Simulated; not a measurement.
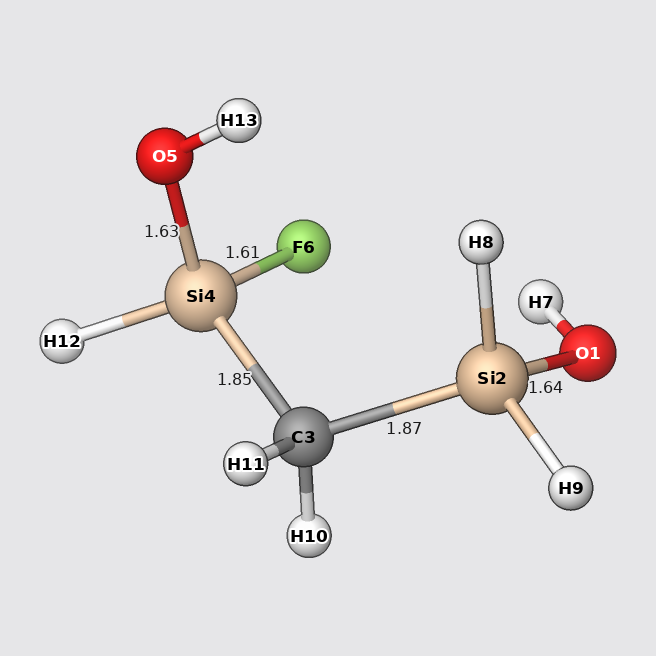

Bond lengths are marked in Å; every bond is drawn as one stick. The geometry was computed by an optimisation with PBE0-D4/def2-TZVP. No frequency run is at hand to confirm it as a minimum.

Q: Assign a bond order to each marked bond.

A: O1–Si2 single; Si2–C3 single; C3–Si4 single; Si4–O5 single; Si4–F6 single.

Q: Write the SMILES.

A: O[SiH2]C[Si@@H](O)F

The PBE0-D4/def2-TZVP relaxation behind this (13 atoms in its input) took 15 s on one NVIDIA H100 GPU, with 2 threads of AMD EPYC 7R13. The host and GPU were shared, so the time is rough. The program was a development build.
